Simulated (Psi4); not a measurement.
# SiClF2: single-point calculation

SiClF2, multiplicity 2, SMILES F[Si](F)Cl, computed with SCS(N)-MP2/def2-SVP, UHF, DKH3 (Psi4 1.11).

The geometry comes from this level: PBE0-D4/def2-TZVP.

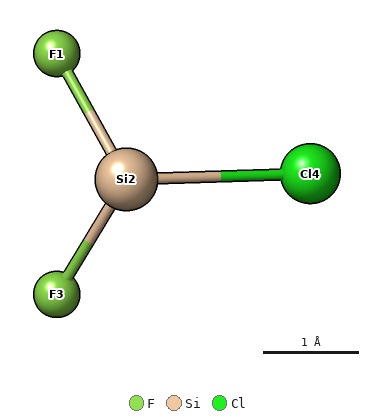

Fig. 1: The input geometry (ball-and-stick view, seen on its broad side; atoms are numbered from 1 in the order of the input). Bond lengths as drawn: Cl–Si 2.04 Å and F–Si 1.58 Å.

## The input (job.dat)
```
memory 1600 MB

molecule mol {
  0 2
  F      1.308200     0.129000     0.798000
  Si     0.221200    -0.316500    -0.265700
  F     -0.871800    -1.157400     0.514900
  Cl    -0.657600     1.344900    -1.047300
  symmetry c1
}

set basis def2-SVP
set reference uhf
set scf_type df
set freeze_core true
set soscf true
set diis_max_vecs 5
set d_convergence 1e-09
set maxiter 60
set relativistic dkh
set dkh_order 3

energy("scs(n)-mp2")
```

Launched with:
```bash
psi4 job.dat job.out -n 1
```

## What the program printed
```
Psi4 1.11 release

Relativistic analytic gradients are not implemented yet, re-routing to finite differences.

   => Loading Basis Set <=

    Name: DEF2-SVP
    Role: ORBITAL
    Keyword: BASIS

         ---------------------------------------------------------
                                   SCF
                              UHF Reference
                        1 Threads,   1525 MiB Core
         ---------------------------------------------------------

  ==> Geometry <==

    Molecular point group: c1
    Full point group: C1

    Geometry (in Angstrom), charge = 0, multiplicity = 2:

       Center              X                  Y                   Z               Mass
    ------------   -----------------  -----------------  -----------------  -----------------
         F            1.392565960989    -0.055629260398     0.987348679540    18.998403162730
         SI           0.305565960989    -0.501129260398    -0.076351320460    27.976926534650
         F           -0.787434039011    -1.342029260398     0.704248679540    18.998403162730
         CL          -0.573234039011     1.160270739602    -0.857951320460    34.968852682000

  Running in c1 symmetry.

  Rotational constants: A =      0.24566  B =      0.11762  C =      0.08516 [cm^-1]
  Rotational constants: A =   7364.74633  B =   3526.11886  C =   2553.02851 [MHz]
  Nuclear repulsion =  217.599299908054007

  Charge       = 0
  Multiplicity = 2
  Electrons    = 49
  Nalpha       = 25
  Nbeta        = 24

  ==> Algorithm <==

  SCF Algorithm Type is DF.
  DIIS enabled.
  MOM disabled.
  Fractional occupation disabled.
  Guess Type is SAD.
  Energy threshold   = 1.00e-08
  Density threshold  = 1.00e-09
  Integral threshold = 1.00e-12

  ==> Primary Basis <==

  Basis Set: DEF2-SVP
    Blend: DEF2-SVP
    Number of shells: 28
    Number of basis functions: 64
    Number of Cartesian functions: 68
    Spherical Harmonics?: true
    Max angular momentum: 2

   => Loading Basis Set <=

    Name: (DEF2-SVP AUX)
    Role: JKFIT
    Keyword: DF_BASIS_SCF

   => Loading Basis Set <=

    Name: (DEF2-SVP AUX)
    Role: DECON
    Keyword: BASIS_RELATIVISTIC

  ==> Integral Setup <==

  DFHelper Memory: AOs need 0.014 GiB; user supplied 1.118 GiB.
  SCF_SUBTYPE=INCORE selected. In-core MEM_DF algorithm will be used.
  Using in-core AOs.

  ==> MemDFJK: Density-Fitted J/K Matrices <==

    J tasked:                   Yes
    K tasked:                   Yes
    wK tasked:                   No
    Memory [MiB]:              1144
    Algorithm:                 Core
    Schwarz Cutoff:           1E-12
    Mask sparsity (%):       1.9531
    Fitting Condition:        1E-10

   => Auxiliary Basis Set <=

  Basis Set: (DEF2-SVP AUX)
    Blend: DEF2-UNIVERSAL-JKFIT
    Number of shells: 126
    Number of basis functions: 410
    Number of Cartesian functions: 496
    Spherical Harmonics?: true
    Max angular momentum: 4

    Computing 3-order Douglas-Kroll-Hess integrals.
    Adding Douglas-Kroll-Hess corrections to the potential integrals.
  Minimum eigenvalue in the overlap matrix is 2.7845436092E-02.
  Reciprocal condition number of the overlap matrix is 8.4136602690E-03.
    Using symmetric orthogonalization.

  ==> Pre-Iterations <==

  SCF Guess: Superposition of Atomic Densities via on-the-fly atomic UHF (no occupation information).

   -------------------------
    Irrep   Nso     Nmo
   -------------------------
     A         64      64
   -------------------------
    Total      64      64
   -------------------------

  ==> Iterations <==

                           Total Energy        Delta E     RMS |[F,P]|

   @DF-UHF iter SAD:  -948.25288094132759   -9.48253e+02   0.00000e+00
   @DF-UHF iter   1:  -948.88807325428536   -6.35192e-01   6.50320e-03 ADIIS/DIIS
   @DF-UHF iter   2:  -948.93985141939356   -5.17782e-02   4.03076e-03 ADIIS/DIIS
   @DF-UHF iter   3:  -948.96162454361115   -2.17731e-02   4.28132e-04 SOSCF, nmicro=5
   @DF-UHF iter   4:  -948.96243425770592   -8.09714e-04   8.65716e-06 SOSCF, nmicro=5
   @DF-UHF iter   5:  -948.96243461346569   -3.55760e-07   3.30352e-07 SOSCF, nmicro=5
   @DF-UHF iter   6:  -948.96243461381619   -3.50497e-10   1.16007e-08 SOSCF, nmicro=5
   @DF-UHF iter   7:  -948.96243461381664   -4.54747e-13   5.47075e-10 SOSCF, nmicro=conv
  Energy and wave function converged.

  ==> Post-Iterations <==

   @Spin Contamination Metric:   3.174344643E-03
   @S^2 Expected:                7.500000000E-01
   @S^2 Observed:                7.531743446E-01
   @S   Expected:                5.000000000E-01
   @S   Observed:                5.000000000E-01

    Orbital Energies [Eh]
    ---------------------

    Alpha Occupied:

       1A   -105.205454     2A    -69.088284     3A    -26.338458
       4A    -26.338407     5A    -10.658800     6A     -8.075557
       7A     -8.070732     8A     -8.070363     9A     -6.297619
      10A     -4.385066    11A     -4.379761    12A     -4.379047
      13A     -1.617439    14A     -1.596754    15A     -1.134921
      16A     -0.817525    17A     -0.747636    18A     -0.722110
      19A     -0.715642    20A     -0.688121    21A     -0.666872
      22A     -0.606327    23A     -0.507571    24A     -0.496825
      25A     -0.401753

    Alpha Virtual:

      26A      0.159888    27A      0.172680    28A      0.219142
      29A      0.276801    30A      0.474756    31A      0.539857
      32A      0.557560    33A      0.621818    34A      0.646009
      35A      0.671807    36A      0.776682    37A      0.824007
      38A      0.971257    39A      1.020296    40A      1.048374
      41A      1.058231    42A      1.082540    43A      1.202482
      44A      1.212031    45A      1.224586    46A      1.481590
      47A      1.491350    48A      1.507448    49A      1.548295
      50A      1.587410    51A      1.609552    52A      1.674050
      53A      1.876589    54A      2.061067    55A      3.397899
      56A      3.411320    57A      3.414459    58A      3.420801
      59A      3.426559    60A      3.515357    61A      3.526807
      62A      3.644280    63A      3.859786    64A      3.984438

    Beta Occupied:

       1A   -105.203818     2A    -69.081337     3A    -26.334573
       4A    -26.334524     5A    -10.657010     6A     -8.070806
       7A     -8.069515     8A     -8.068226     9A     -6.285680
      10A     -4.375182    11A     -4.374743    12A     -4.365810
      13A     -1.606332    14A     -1.585631    15A     -1.121172
      16A     -0.796465    17A     -0.730808    18A     -0.712894
      19A     -0.699309    20A     -0.675442    21A     -0.663761
      22A     -0.575997    23A     -0.495253    24A     -0.494260

    Beta Virtual:

      25A      0.021850    26A      0.200476    27A      0.214320
      28A      0.232475    29A      0.307926    30A      0.521345
      31A      0.563885    32A      0.567873    33A      0.666448
      34A      0.672565    35A      0.713681    36A      0.793716
      37A      0.848650    38A      0.978861    39A      1.026084
      40A      1.051834    41A      1.071856    42A      1.094025
      43A      1.217892    44A      1.222336    45A      1.228960
      46A      1.485085    47A      1.501652    48A      1.512114
      49A      1.554626    50A      1.598187    51A      1.612651
      52A      1.678127    53A      1.883174    54A      2.066471
      55A      3.401342    56A      3.413835    57A      3.418743
      58A      3.425243    59A      3.429523    60A      3.521152
      61A      3.534446    62A      3.650203    63A      3.866321
      64A      3.991228

    Final Occupation by Irrep:
              A
    DOCC [    24 ]
    SOCC [     1 ]
    NA   [    25 ]
    NB   [    24 ]

  @DF-UHF Final Energy:  -948.96243461381664

   => Energetics <=

    Nuclear Repulsion Energy =            217.5992999080540073
    One-Electron Energy =               -1749.7378779216696785
    Two-Electron Energy =                 583.1761433997990025
    Total Energy =                       -948.9624346138166402

  UHF NO Occupations:
  HONO-2 :   23  A 1.9998017
  HONO-1 :   24  A 1.9988704
  HONO-0 :   25  A 1.0000000
  LUNO+0 :   26  A 0.0011296
  LUNO+1 :   27  A 0.0001983
  LUNO+2 :   28  A 0.0001314
  LUNO+3 :   29  A 0.0000389

Computation Completed

Properties will be evaluated at   0.000000,   0.000000,   0.000000 [a0]

Properties computed using the SCF density matrix

 Multipole Moments:

 ------------------------------------------------------------------------------------
     Multipole            Electronic (a.u.)      Nuclear  (a.u.)        Total (a.u.)
 ------------------------------------------------------------------------------------

 L = 1.  Multiply by 2.5417464519 to convert [e a0] to [Debye]
 Dipole X            :          0.2550326           -0.0394346            0.2155979
 Dipole Y            :         -0.4947400            0.2454116           -0.2493284
 Dipole Z            :          0.2824090           -0.8120431           -0.5296341
 Magnitude           :                                                    0.6238264

 ------------------------------------------------------------------------------------

	total time  =          1 seconds =       0.02 minutes
   => Loading Basis Set <=

    Name: (DEF2-SVP AUX)
    Role: DECON
    Keyword: BASIS_RELATIVISTIC

 MINTS: Wrapper to libmints.

   Calculation information:
      Number of threads:                 1
      Number of atoms:                   4
      Number of AO shells:              28
      Number of SO shells:              28
      Number of primitives:             60
      Number of atomic orbitals:        68
      Number of basis functions:        64

      Number of irreps:                  1
      Integral cutoff                 1.00e-12
      Number of functions per irrep: [  64 ]

 OEINTS: Overlap, kinetic, potential, dipole, and quadrupole integrals
         stored in file 35.

      Computing two-electron integrals...done
      Computed 1854672 non-zero two-electron integrals.
        Stored in file 33.

  Module OCC Options:
  ----------------------------------------------------------------------------
  ACTIVE                        => (empty)
  BASIS_RELATIVISTIC            => (empty)
  BENCH                         => (empty)
  CACHELEVEL                    => (empty)
  CCL_ENERGY                    => (empty)
  CC_MAXITER                    => (empty)
  CC_TYPE                       => (empty)
  CEPA_OS_SCALE                 => (empty)
  CEPA_SOS_SCALE                => (empty)
  CEPA_SS_SCALE                 => (empty)
  CEPA_TYPE                     => (empty)
  CI_TYPE                       => (empty)
  CUBEPROP_BASIS_FUNCTIONS      => (empty)
  CUBEPROP_FILEPATH             => (empty)
  CUBEPROP_ISOCONTOUR_THRESHOLD => (empty)
  CUBEPROP_ORBITALS             => (empty)
  CUBEPROP_TASKS                => (empty)
  CUBIC_BASIS_TOLERANCE         => (empty)
  CUBIC_BLOCK_MAX_POINTS        => (empty)
  CUBIC_GRID_OVERAGE            => (empty)
  CUBIC_GRID_SPACING            => (empty)
  CUTOFF                        => (empty)
  DDX                           => (empty)
  DEBUG                         => (empty)
  DERTYPE                       => (empty)
  DF_BASIS_CC                   => (empty)
  DIE_IF_NOT_CONVERGED          => (empty)
  DIIS_MAX_VECS                 => 5               !
  DIIS_MIN_VECS                 => (empty)
  DKH_ORDER                     => 3               !
  DOCC                          => (empty)
  DO_DIIS                       => (empty)
  DO_LEVEL_SHIFT                => (empty)
  DO_SCS                        => (empty)
  DO_SOS                        => (empty)
  E3_SCALE                      => (empty)
  EA_POLES                      => (empty)
  EKT_EA                        => (empty)
  EKT_IP                        => (empty)
  EP_EA_POLES                   => (empty)
  EP_IP_POLES                   => (empty)
  EP_MAXITER                    => (empty)
  EXTERNAL_POTENTIAL_SYMMETRY   => (empty)
  E_CONVERGENCE                 => 1e-06           !
  FREEZE_CORE                   => TRUE            !
  FREEZE_CORE_POLICY            => (empty)
  FROZEN_DOCC                   => (empty)
  FROZEN_UOCC                   => (empty)
  INTEGRAL_PACKAGE              => (empty)
  IP_POLES                      => (empty)
  LEVEL_SHIFT                   => (empty)
  LITERAL_CFOUR                 => (empty)
  LS_THC_BASIS_TOLERANCE        => (empty)
  LS_THC_DF                     => (empty)
  LS_THC_PRUNING_SCHEME         => (empty)
  LS_THC_RADIAL_POINTS          => (empty)
  LS_THC_SPHERICAL_POINTS       => (empty)
  LS_THC_S_EPSILON              => (empty)
  LS_THC_WEIGHTS_TOLERANCE      => (empty)
  MAT_NUM_COLUMN_PRINT          => (empty)
  MAX_MOGRAD_CONVERGENCE        => (empty)
  MAX_RADIAL_MOMENT             => (empty)
  MBIS_D_CONVERGENCE            => (empty)
  MBIS_MAXITER                  => (empty)
  MBIS_PRUNING_SCHEME           => (empty)
  MBIS_RADIAL_POINTS            => (empty)
  MBIS_SPHERICAL_POINTS         => (empty)
  MOGRAD_DAMPING                => (empty)
  MOLDEN_WITH_VIRTUAL           => (empty)
  MO_MAXITER                    => (empty)
  MO_READ                       => (empty)
  MO_STEP_MAX                   => (empty)
  MO_WRITE                      => (empty)
  MP2_OS_SCALE                  => (empty)
  MP2_SOS_SCALE                 => (empty)
  MP2_SOS_SCALE2                => (empty)
  MP2_SS_SCALE                  => (empty)
  MP2_TYPE                      => (empty)
  MP_TYPE                       => (empty)
  NAT_ORBS                      => (empty)
  NUM_FROZEN_DOCC               => (empty)
  NUM_FROZEN_UOCC               => (empty)
  NUM_GPUS                      => (empty)
  OCC_ORBS_PRINT                => (empty)
  OEPROP                        => (empty)
  OPT_METHOD                    => (empty)
  ORBITAL_OPTIMIZER_PACKAGE     => (empty)
  ORB_OPT                       => FALSE           !
  ORB_RESP_SOLVER               => (empty)
  ORTH_TYPE                     => (empty)
  OS_SCALE                      => (empty)
  PARENT_SYMMETRY               => (empty)
  PCG_BETA_TYPE                 => (empty)
  PCG_CONVERGENCE               => (empty)
  PCG_MAXITER                   => (empty)
  PCM                           => (empty)
  PE                            => (empty)
  PRINT                         => (empty)
  PRINT_NOONS                   => (empty)
  PROPERTIES                    => (empty)
  PROPERTIES_ORIGIN             => (empty)
  PUREAM                        => (empty)
  QC_MODULE                     => (empty)
  RAS1                          => (empty)
  RAS2                          => (empty)
  RAS3                          => (empty)
  RAS4                          => (empty)
  RELATIVISTIC                  => DKH             !
  RELAXED                       => (empty)
  REMP_A                        => (empty)
  RESTRICTED_DOCC               => (empty)
  RESTRICTED_UOCC               => (empty)
  RMS_MOGRAD_CONVERGENCE        => (empty)
  R_CONVERGENCE                 => (empty)
  SCF_TYPE                      => DF              !
  SCREENING                     => (empty)
  SCS_TYPE                      => (empty)
  SOCC                          => (empty)
  SOS_TYPE                      => (empty)
  SPIN_SCALE_TYPE               => SCSN            !
  SS_SCALE                      => (empty)
  SYMMETRIZE                    => (empty)
  TPDM_ABCD_TYPE                => (empty)
  WFN                           => (empty)
  WFN_TYPE                      => OMP2            !
  WRITER_FILE_LABEL             => (empty)
  ZORA_BASIS_TOLERANCE          => (empty)
  ZORA_NR_DEBUG                 => (empty)
  ZORA_PRUNING_SCHEME           => (empty)
  ZORA_RADIAL_POINTS            => (empty)
  ZORA_SPHERICAL_POINTS         => (empty)

 ==============================================================================
 ==============================================================================
 ==============================================================================

                             MP2

 ==============================================================================
 ==============================================================================
 ==============================================================================

	MO spaces per irreps...

	IRREP   FC   AOCC  BOCC  AVIR    BVIR  FV
	==========================================
	   A    12    13    12    39     40     0
	==========================================

	Computing MP2 energy using SCF MOs (Canonical MP2)...
	==============================================================================
	Nuclear Repulsion Energy (a.u.)    :   217.59929990805401
	SCF Energy (a.u.)                  :  -948.96243461381664
	REF Energy (a.u.)                  :  -948.96243461381664
	Alpha-Alpha Contribution (a.u.)    :    -0.08085002647278
	Alpha-Beta Contribution (a.u.)     :    -0.41365367748205
	Beta-Beta Contribution (a.u.)      :    -0.07861346703615
	Scaled_SS Correlation Energy (a.u.):    -0.05315449783631
	Scaled_OS Correlation Energy (a.u.):    -0.49638441297846
	SCS-MP2 Total Energy (a.u.)        :  -949.51197352463146
	SOS-MP2 Total Energy (a.u.)        :  -949.45881902679514
	SCSN-MP2 Total Energy (a.u.)       :  -949.24309036239231
	SCS-MP2-VDW Total Energy (a.u.)    :  -949.57164306774814
	SOS-PI-MP2 Total Energy (a.u.)     :  -949.54154976229154
	MP2 Correlation Energy (a.u.)      :    -0.57311717099097
	MP2 Total Energy (a.u.)            :  -949.53555178480758
	==============================================================================

	total time  =          0 seconds =       0.00 minutes

    Psi4 run time: 0:00:01.62
```

## Results in brief

| quantity | value |
| --- | --- |
| outcome | converged |
| total energy | −949.243090 hartree |
| SCF energy | −948.962435 hartree |
| MP2 energy | −949.535552 hartree |
| correlation energy | −0.280656 hartree |
| basis functions | 64 |
| ⟨S²⟩ | 0.753 |
| hardware | 1 thread of Intel Xeon (Granite Rapids), 128 GiB of memory available, shared host |
| wall time | 2.7 s |
| peak memory | 0.27 GiB |

## Notes

Settings chosen away from the usual ones: soscf set to true; diis_max_vecs set to 5; d_convergence set to 1e-09.
